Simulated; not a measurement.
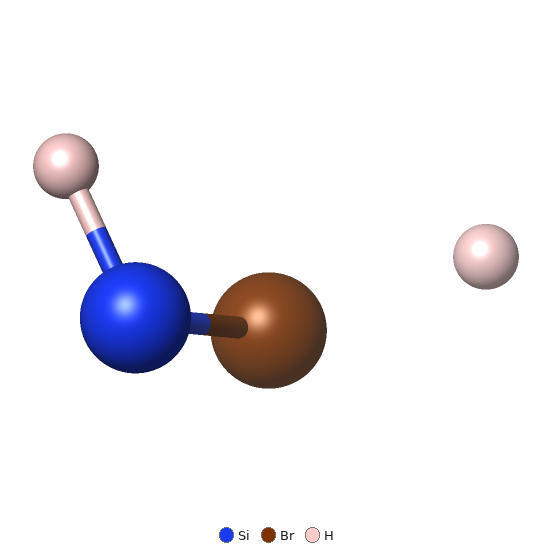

Figure made from data computed with an electronic-structure code.

Charge −1, singlet.

Describe the molecule.

The species is BrH2Si(-). Judged by distances it falls into 2 fragments: BrHSi, H. The point group is C1. Coordination: 1 Si bent.

Cost: the run behind this (4 atoms in its input) took 9 s of wall time on 2 threads of Intel Xeon 6975P-C. The host was shared, so the time is rough. The program was a development build.
